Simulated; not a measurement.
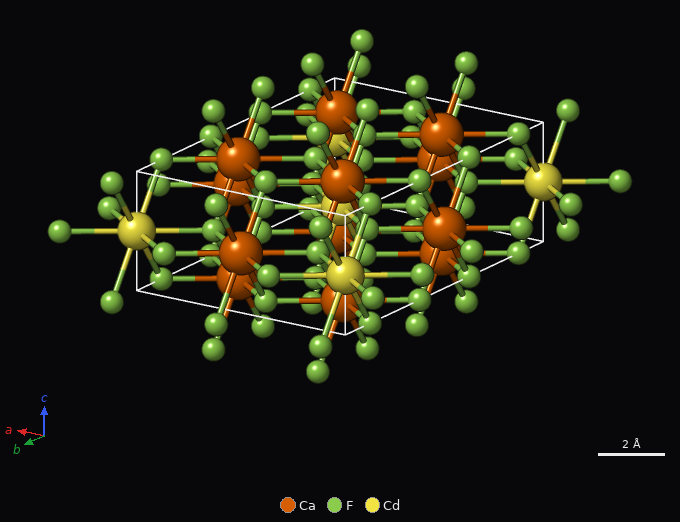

**Figure 1.** The structure as given in the input (ball-and-stick view of the cell 2 times as large as that of the calculation, set on its symmetry axes, seen at an oblique angle; bonded neighbours outside the cell are drawn too). An atom can appear more than once, as a periodic image. Near neighbours in the periodic cell (some may lie outside the picture): Ca has 8 F at 2.34 Å; F has 3 Ca at 2.34 Å and 1 Cd at 2.34 Å; F has 2 Ca at 2.34 Å and 2 Cd at 2.34 Å; F has 4 Ca at 2.34 Å; Cd has 8 F at 2.34 Å.

**Run report: Ca3CdF8, geometry relaxation (part 1 of 3)**

Ca3CdF8 (Cmmm, 12 atoms in the cell), computed with DFT, PBE, plane waves, PAW, no spin polarisation.

The structure was built on a prototype by a generator; it need not be a known phase.

### Input file
```yaml
crystal:
  lattice:
    - [3.81533727, -5.39570171, 0.0]
    - [3.81533727, 5.39570171, 0.0]
    - [0.0, 0.0, 3.81533727]
  atoms:
    - { symbol: Ca, position: [0.0, 0.5, 0.0] }
    - { symbol: F, position: [0.375, 0.125, 0.5] }
    - { symbol: F, position: [0.125, 0.375, 0.5] }
    - { symbol: Ca, position: [0.5, 0.5, 0.5] }
    - { symbol: F, position: [0.875, 0.125, 0.0] }
    - { symbol: F, position: [0.625, 0.375, 0.0] }
    - { symbol: Cd, position: [0.0, 0.0, 0.5] }
    - { symbol: F, position: [0.375, 0.625, 0.0] }
    - { symbol: F, position: [0.125, 0.875, 0.0] }
    - { symbol: Ca, position: [0.5, 0.0, 0.0] }
    - { symbol: F, position: [0.875, 0.625, 0.5] }
    - { symbol: F, position: [0.625, 0.875, 0.5] }
kpoints:
  mp_grid: { grid: [4, 4, 6] }
hamiltonian:
  xc: pbe
scf:
  occupations: { method: fermi_dirac, width: 0.02 }
relax:
  f_tol: 0.005
  cell: {}
output:
  write_density: true
  write_potential: true
  elf: true
  volumetric_format: npy
```

Hardware: 1 × NVIDIA H100 80GB HBM3, 2 threads of AMD EPYC (Zen 3), 1656 GiB of memory available, shared host.

### Output
```
Engine: dft, x86_64-unknown-linux-gnu
Pseudopotentials: kind: paw
Pseudopotential: Ca, paw, valence charge 10, recommended cutoff 420 eV (normal), Ca.paw
Pseudopotential: F, paw, valence charge 7, recommended cutoff 420 eV (normal), F.paw
Pseudopotential: Cd, paw, valence charge 20, recommended cutoff 420 eV (normal), Cd.paw
Functional definition: PBE
  parameter kappa = 0.804
  parameter beta = 0.06672455060314922
  exchange = pbe_x(kappa = kappa, mu = beta*pi^2/3)
  correlation = pbe_c(beta = beta)
Crystal: 12 atoms, lattice volume = 157.088 Å³
Basis set: ecut = 420 eV, 3079 PW (Γ), exchange–correlation on 90×90×54 points (8 copies of the dense FFT grid, shifted against one another)
Bands: 65, of which v1, the nominal top of the filled ones, is band 53 counted from 1 (52 counted from 0)
Symmetry: 8 space group operations
Space group: Cmmm (ITA 65), of the structure as read, at distance tolerance 5.4e-5 Å
k-points: 28 of 96
Non-local potential: Ca, projectors of the file, l = 0: 3, l = 1: 2, l = 2: 2
Non-local potential: F, projectors of the file, l = 0: 2, l = 1: 2, l = 2: 1
Non-local potential: Cd, projectors of the file, l = 0: 3, l = 1: 2, l = 2: 2, l = 3: 1
PAW form: soft (Blöchl's): semilocal exchange-correlation on the pseudo side does not see the compensation charge
PAW one-centre angular grid: Ca, 110 points (default); XC on 64 Gauss nodes
PAW one-centre angular grid: F, 110 points (default); XC on 64 Gauss nodes
PAW one-centre angular grid: Cd, 590 points (default); XC on 64 Gauss nodes
Initial density: superposition of atomic densities (neutral atoms: chi_scale 0, normalization atom), corrected by the library's trained network
Initial wavefunctions: pseudopotential atomic-orbital guess
Functional: x = pbe(κ = 0.804, μ = 0.2195149727645171), c = pbe(β = 0.06672455060314922)
SCF iter   1: F=—  HF=-20191.431866 eV  |F-HF|=—  |Δ(HF+E_count)|=         —  Δρ=8.82e-4  dr2=9.26e-4  ethr=1.77e-3  ⟨swp⟩=8.9  Hψ=8382  notcnv=0  defer=10
preconditioner: auto → Resta (q_TF=auto, 2.555 Å⁻¹)  ε∞=3.7  [insulator: Δε(μ)=5.384 eV  Ē_g=17.269 eV  σ=0.020 eV  W_gap=1.00  n_scr=48 (ndim 8)  ℏωp=28.4 eV  f_vac=0.119  D(μ)=0.00/eV (n_scr^D=0)  ε∞_Penn≈3.7]
SCF iter   2: F=—  HF=-20191.432558 eV  |F-HF|=—  |Δ(HF+E_count)|=   6.92e-4  Δρ=4.99e-4  dr2=2.36e-4  ethr=8.74e-7  ⟨swp⟩=2.9  Hψ=4471  notcnv=0  defer=92
SCF iter   3: F=—  HF=-20191.433208 eV  |F-HF|=—  |Δ(HF+E_count)|=   6.49e-4  Δρ=2.08e-4  dr2=5.82e-5  ethr=2.22e-7  ⟨swp⟩=2.0  Hψ=2806  notcnv=0  defer=92
SCF iter   4: F=—  HF=-20191.432639 eV  |F-HF|=—  |Δ(HF+E_count)|=   5.69e-4  Δρ=5.75e-5  dr2=4.67e-6  ethr=5.49e-8  ⟨swp⟩=2.0  Hψ=3052  notcnv=0  defer=92
SCF iter   5: F=—  HF=-20191.432639 eV  |F-HF|=—  |Δ(HF+E_count)|=   4.76e-7  Δρ=1.71e-5  dr2=3.00e-7  ethr=4.40e-9  ⟨swp⟩=2.0  Hψ=2876  notcnv=0  defer=92
SCF iter   6: F=-20191.432640 eV  HF=-20191.432640 eV  |F-HF|=1.38e-8  |Δ(HF+E_count)|=   2.75e-7  Δρ=9.75e-6  dr2=8.63e-8  ethr=9.43e-11  ⟨swp⟩=8.9  Hψ=12004  notcnv=0
SCF 1 converged in 6 iterations: F = -20191.432640 eV  dr2 = 8.63e-8
  greatest PAW one-centre occupation: 1.000 electrons in one spin orbital (limit 2), on the Cd atom at site 6 (counted from 0), in its partial waves of l = 1
relax step   1: F+E_penalty+E_count = -20191.43263966 eV  Δ(F+E_penalty+E_count) = +0.000e0 eV  max|allowed force component| = 2.861e-2 eV/Å  Δτ_max = 0.0000 Å  P = +5.613 GPa  Ω = 157.088 Å³  (6 SCF iters, dr2 threshold 1.00e-7 eV, accepted)
Crystal: 12 atoms, lattice volume = 165.284 Å³
Basis set: ecut = 420 eV, 3251 PW (Γ), exchange–correlation on 90×90×54 points (8 copies of the dense FFT grid, shifted against one another)
Initial density: handed on by an earlier stage of this run
Initial wavefunctions: those handed on with the density
iter 1 solved again at ethr=5.47e-5 eV; its pass at ethr=3.10e-3 eV (dr2=5.80e-2 eV) is discarded
SCF iter   1: F=—  HF=-20191.570677 eV  |F-HF|=—  |Δ(HF+E_count)|=         —  Δρ=4.71e-3  dr2=5.80e-2  ethr=5.47e-5  ⟨swp⟩=2.8  Hψ=7594  notcnv=0  defer=1
preconditioner: auto → Resta (q_TF=auto, 2.534 Å⁻¹)  ε∞=3.6  [insulator: Δε(μ)=5.167 eV  Ē_g=17.074 eV  σ=0.020 eV  W_gap=1.00  n_scr=48 (ndim 8)  ℏωp=27.7 eV  f_vac=0.136  D(μ)=0.00/eV (n_scr^D=0)  ε∞_Penn≈3.6]
SCF iter   2: F=—  HF=-20191.552322 eV  |F-HF|=—  |Δ(HF+E_count)|=   1.84e-2  Δρ=2.70e-3  dr2=1.40e-2  ethr=5.47e-5  ⟨swp⟩=3.1  Hψ=3155  notcnv=0
SCF iter   3: F=—  HF=-20191.547690 eV  |F-HF|=—  |Δ(HF+E_count)|=   4.63e-3  Δρ=1.09e-3  dr2=2.82e-3  ethr=1.32e-5  ⟨swp⟩=2.0  Hψ=3266  notcnv=0  defer=224
SCF iter   4: F=—  HF=-20191.547919 eV  |F-HF|=—  |Δ(HF+E_count)|=   2.29e-4  Δρ=4.21e-4  dr2=3.21e-4  ethr=2.66e-6  ⟨swp⟩=2.1  Hψ=2505  notcnv=0  defer=224
SCF iter   5: F=—  HF=-20191.547485 eV  |F-HF|=—  |Δ(HF+E_count)|=   4.34e-4  Δρ=1.59e-4  dr2=3.82e-5  ethr=3.03e-7  ⟨swp⟩=2.0  Hψ=3101  notcnv=0  defer=224
SCF iter   6: F=—  HF=-20191.547544 eV  |F-HF|=—  |Δ(HF+E_count)|=   5.92e-5  Δρ=5.78e-5  dr2=4.65e-6  ethr=3.61e-8  ⟨swp⟩=2.0  Hψ=2403  notcnv=0  defer=224
SCF iter   7: F=—  HF=-20191.547554 eV  |F-HF|=—  |Δ(HF+E_count)|=   1.02e-5  Δρ=4.77e-5  dr2=2.26e-6  ethr=1.13e-9  ⟨swp⟩=9.0  Hψ=14166  notcnv=0
SCF iter   8: F=-20191.547555 eV  HF=-20191.547555 eV  |F-HF|=2.26e-7  |Δ(HF+E_count)|=   2.03e-7  Δρ=8.17e-6  dr2=7.37e-8  ethr=1.13e-9  ⟨swp⟩=9.0  Hψ=13483  notcnv=0
SCF 2 converged in 8 iterations: F = -20191.547555 eV  dr2 = 7.37e-8
relax step   2: F+E_penalty+E_count = -20191.54755480 eV  Δ(F+E_penalty+E_count) = -1.149e-1 eV  max|allowed force component| = 3.460e-2 eV/Å  Δτ_max = 0.0039 Å  P = +0.264 GPa  Ω = 165.284 Å³  energy of the carried Pulay correction = -3.047e-2 eV  (8 SCF iters, dr2 threshold 1.20e-6 eV, accepted)
Crystal: 12 atoms, lattice volume = 165.730 Å³
iter 1 solved again at ethr=2.53e-7 eV; its pass at ethr=3.10e-3 eV (dr2=2.68e-4 eV) is discarded
SCF iter   1: F=—  HF=-20191.546782 eV  |F-HF|=—  |Δ(HF+E_count)|=         —  Δρ=4.75e-4  dr2=2.71e-4  ethr=2.53e-7  ⟨swp⟩=2.1  Hψ=7421  notcnv=0
preconditioner: auto → Resta (q_TF=auto, 2.532 Å⁻¹)  ε∞=3.7  [insulator: Δε(μ)=5.112 eV  Ē_g=16.987 eV  σ=0.020 eV  W_gap=1.00  n_scr=48 (ndim 8)  ℏωp=27.7 eV  f_vac=0.129  D(μ)=0.00/eV (n_scr^D=0)  ε∞_Penn≈3.7]
SCF iter   2: F=—  HF=-20191.546703 eV  |F-HF|=—  |Δ(HF+E_count)|=   7.85e-5  Δρ=2.45e-4  dr2=5.96e-5  ethr=2.53e-7  ⟨swp⟩=2.0  Hψ=2546  notcnv=0
SCF iter   3: F=—  HF=-20191.546589 eV  |F-HF|=—  |Δ(HF+E_count)|=   1.14e-4  Δρ=8.27e-5  dr2=1.06e-5  ethr=5.63e-8  ⟨swp⟩=2.0  Hψ=3192  notcnv=0
SCF iter   4: F=—  HF=-20191.546588 eV  |F-HF|=—  |Δ(HF+E_count)|=   4.70e-7  Δρ=2.72e-5  dr2=1.44e-6  ethr=1.00e-8  ⟨swp⟩=2.0  Hψ=2526  notcnv=0
SCF iter   5: F=—  HF=-20191.546589 eV  |F-HF|=—  |Δ(HF+E_count)|=   7.50e-7  Δρ=1.58e-5  dr2=2.85e-7  ethr=1.36e-9  ⟨swp⟩=2.0  Hψ=2982  notcnv=0
SCF iter   6: F=-20191.546589 eV  HF=-20191.546589 eV  |F-HF|=4.11e-8  |Δ(HF+E_count)|=   8.91e-8  Δρ=5.72e-6  dr2=3.77e-8  ethr=1.84e-10  ⟨swp⟩=8.7  Hψ=12023  notcnv=0
SCF 3 converged in 6 iterations: F = -20191.546589 eV  dr2 = 3.77e-8
relax step   3: F+E_penalty+E_count = -20191.54658909 eV  Δ(F+E_penalty+E_count) = +9.657e-4 eV  max|allowed force component| = 5.618e-3 eV/Å  Δτ_max = 0.0045 Å  P = +0.012 GPa  Ω = 165.730 Å³  energy of the carried Pulay correction = -3.209e-2 eV  (6 SCF iters, dr2 threshold 1.95e-7 eV, accepted)
Crystal: 12 atoms, lattice volume = 165.755 Å³
iter 1 solved again at ethr=4.18e-9 eV; its pass at ethr=3.10e-3 eV (dr2=4.43e-6 eV) is discarded
SCF iter   1: F=—  HF=-20191.547293 eV  |F-HF|=—  |Δ(HF+E_count)|=         —  Δρ=7.68e-5  dr2=4.91e-6  ethr=4.18e-9  ⟨swp⟩=3.0  Hψ=6928  notcnv=0
preconditioner: auto → Resta (q_TF=auto, 2.532 Å⁻¹)  ε∞=3.7  [insulator: Δε(μ)=5.106 eV  Ē_g=16.981 eV  σ=0.020 eV  W_gap=1.00  n_scr=48 (ndim 8)  ℏωp=27.7 eV  f_vac=0.129  D(μ)=0.00/eV (n_scr^D=0)  ε∞_Penn≈3.7]
SCF iter   2: F=—  HF=-20191.546511 eV  |F-HF|=—  |Δ(HF+E_count)|=   7.82e-4  Δρ=3.90e-5  dr2=1.17e-6  ethr=4.18e-9  ⟨swp⟩=2.0  Hψ=3276  notcnv=0
SCF iter   3: F=—  HF=-20191.546511 eV  |F-HF|=—  |Δ(HF+E_count)|=   1.91e-7  Δρ=1.59e-5  dr2=2.10e-7  ethr=1.10e-9  ⟨swp⟩=2.0  Hψ=2960  notcnv=0
SCF iter   4: F=—  HF=-20191.546511 eV  |F-HF|=—  |Δ(HF+E_count)|=  4.87e-10  Δρ=3.80e-6  dr2=2.07e-8  ethr=1.98e-10  ⟨swp⟩=2.0  Hψ=2513  notcnv=0
SCF iter   5: F=—  HF=-20191.546511 eV  |F-HF|=—  |Δ(HF+E_count)|=   8.63e-9  Δρ=1.14e-6  dr2=3.47e-9  ethr=1.96e-11  ⟨swp⟩=2.0  Hψ=2495  notcnv=0
SCF iter   6: F=-20191.546511 eV  HF=-20191.546511 eV  |F-HF|=6.18e-11  |Δ(HF+E_count)|=   3.69e-9  Δρ=7.68e-7  dr2=5.75e-10  ethr=1.86e-12  ⟨swp⟩=7.0  Hψ=9236  notcnv=0
SCF 4 converged in 6 iterations: F = -20191.546511 eV  dr2 = 5.75e-10
relax step   4: F+E_penalty+E_count = -20191.54651109 eV  Δ(F+E_penalty+E_count) = +7.800e-5 eV  max|allowed force component| = 1.171e-3 eV/Å  Δτ_max = 0.0008 Å  P = -0.002 GPa  Ω = 165.755 Å³  energy of the carried Pulay correction = -3.218e-2 eV  (6 SCF iters, dr2 threshold 1.97e-9 eV, accepted)
Initial wavefunctions: pseudopotential atomic-orbital guess (no wavefunctions were taken with the density)
iter 1 solved again at ethr=2.00e-7 eV; its pass at ethr=3.10e-3 eV (dr2=2.12e-4 eV) is discarded
SCF iter   1: F=—  HF=-20191.591910 eV  |F-HF|=—  |Δ(HF+E_count)|=         —  Δρ=7.04e-4  dr2=1.26e-4  ethr=2.00e-7  ⟨swp⟩=3.6  Hψ=13582  notcnv=0
SCF iter   2: F=—  HF=-20191.592264 eV  |F-HF|=—  |Δ(HF+E_count)|=   3.54e-4  Δρ=2.95e-4  dr2=3.08e-5  ethr=1.18e-7  ⟨swp⟩=2.0  Hψ=3108  notcnv=0
SCF iter   3: F=—  HF=-20191.591580 eV  |F-HF|=—  |Δ(HF+E_count)|=   6.84e-4  Δρ=1.40e-4  dr2=5.03e-6  ethr=2.90e-8  ⟨swp⟩=2.0  Hψ=3187  notcnv=0
SCF iter   4: F=—  HF=-20191.592281 eV  |F-HF|=—  |Δ(HF+E_count)|=   7.02e-4  Δρ=2.42e-5  dr2=5.34e-7  ethr=4.74e-9  ⟨swp⟩=2.0  Hψ=3090  notcnv=0
SCF iter   5: F=—  HF=-20191.592281 eV  |F-HF|=—  |Δ(HF+E_count)|=   1.41e-7  Δρ=3.47e-6  dr2=1.07e-8  ethr=5.04e-10  ⟨swp⟩=2.0  Hψ=3092  notcnv=0
SCF iter   6: F=—  HF=-20191.592281 eV  |F-HF|=—  |Δ(HF+E_count)|=   6.57e-9  Δρ=8.61e-7  dr2=1.18e-9  ethr=1.01e-11  ⟨swp⟩=2.0  Hψ=2632  notcnv=0
SCF iter   7: F=—  HF=-20191.592281 eV  |F-HF|=—  |Δ(HF+E_count)|=   1.45e-9  Δρ=3.40e-7  dr2=2.14e-10  ethr=1.11e-12  ⟨swp⟩=2.0  Hψ=2643  notcnv=0
SCF iter   8: F=-20191.592281 eV  HF=-20191.592281 eV  |F-HF|=1.82e-11  |Δ(HF+E_count)|=  1.31e-10  Δρ=2.15e-7  dr2=5.26e-11  ethr=1.00e-12  ⟨swp⟩=7.4  Hψ=8770  notcnv=0
SCF 5 converged in 8 iterations: F = -20191.592281 eV  dr2 = 5.26e-11
relax step   5: F+E_penalty+E_count = -20191.59228132 eV  Δ(F+E_penalty+E_count) = -4.577e-2 eV  max|allowed force component| = 1.316e-3 eV/Å  Δτ_max = 0.0000 Å  P = +0.534 GPa  Ω = 165.755 Å³  stress off target by 5.50e-1 GPa  SCF on the basis re-selected at this cell (its energy is not comparable with the rows above)  (8 SCF iters)
basis re-selected at this cell: Δ(F+E_penalty+E_count) = -4.577e-2 eV, ΔP = +0.536 GPa vs the last step (what re-selecting the basis moved, of the pressure what is left beyond the Pulay correction that the steps carried, after the strain that the cell walked since its last selection, with what the two solves' SCF thresholds leave and, on support functions, any second-order correction that the steps lacked; it is no measure of the basis error at this ecutwfc). This SCF's stress stands 5.50e-1 GPa from its target on what of the cell is left free (relax.cell.stress_tol is 5.00e-2 GPa) and its largest allowed force component is 1.32e-3 eV/Å (relax.f_tol is 5.00e-3 eV/Å): not within both, so this SCF does not close the relaxation
Crystal: 12 atoms, lattice volume = 166.683 Å³
iter 1 solved again at ethr=7.12e-7 eV; its pass at ethr=3.10e-3 eV (dr2=7.54e-4 eV) is discarded
SCF iter   1: F=—  HF=-20191.591609 eV  |F-HF|=—  |Δ(HF+E_count)|=         —  Δρ=5.24e-4  dr2=7.16e-4  ethr=7.12e-7  ⟨swp⟩=2.0  Hψ=7362  notcnv=0
preconditioner: auto → Resta (q_TF=auto, 2.530 Å⁻¹)  ε∞=3.6  [insulator: Δε(μ)=5.084 eV  Ē_g=16.960 eV  σ=0.020 eV  W_gap=1.00  n_scr=48 (ndim 8)  ℏωp=27.6 eV  f_vac=0.131  D(μ)=0.00/eV (n_scr^D=0)  ε∞_Penn≈3.6]
SCF iter   2: F=—  HF=-20191.590597 eV  |F-HF|=—  |Δ(HF+E_count)|=   1.01e-3  Δρ=3.02e-4  dr2=1.64e-4  ethr=6.76e-7  ⟨swp⟩=2.0  Hψ=2756  notcnv=0
SCF iter   3: F=—  HF=-20191.590550 eV  |F-HF|=—  |Δ(HF+E_count)|=   4.64e-5  Δρ=1.24e-4  dr2=3.86e-5  ethr=1.54e-7  ⟨swp⟩=2.8  Hψ=3405  notcnv=0
SCF iter   4: F=—  HF=-20191.590547 eV  |F-HF|=—  |Δ(HF+E_count)|=   3.66e-6  Δρ=4.32e-5  dr2=3.68e-6  ethr=3.64e-8  ⟨swp⟩=2.0  Hψ=2566  notcnv=0
SCF iter   5: F=-20191.590549 eV  HF=-20191.590549 eV  |F-HF|=7.02e-7  |Δ(HF+E_count)|=   2.18e-6  Δρ=1.70e-5  dr2=4.95e-7  ethr=7.13e-10  ⟨swp⟩=8.0  Hψ=13278  notcnv=0
SCF 6 converged in 5 iterations: F = -20191.590549 eV  dr2 = 4.95e-7
relax step   6: F+E_penalty+E_count = -20191.59054945 eV  Δ(F+E_penalty+E_count) = +1.732e-3 eV  max|allowed force component| = 1.165e-3 eV/Å  Δτ_max = 0.0004 Å  P = +0.055 GPa  Ω = 166.683 Å³  energy of the carried Pulay correction = -3.436e-3 eV  (5 SCF iters, dr2 threshold 7.55e-7 eV, accepted)
Crystal: 12 atoms, lattice volume = 166.792 Å³
iter 1 solved again at ethr=1.15e-8 eV; its pass at ethr=3.10e-3 eV (dr2=1.22e-5 eV) is discarded
```

Time and hardware: the PBE relaxation behind this (12 atoms in its input) took 20 s on one NVIDIA H100 GPU, with 2 threads of AMD EPYC 7R13 (Zen 3). The machine was shared, so the time is rough. The program was a development build.
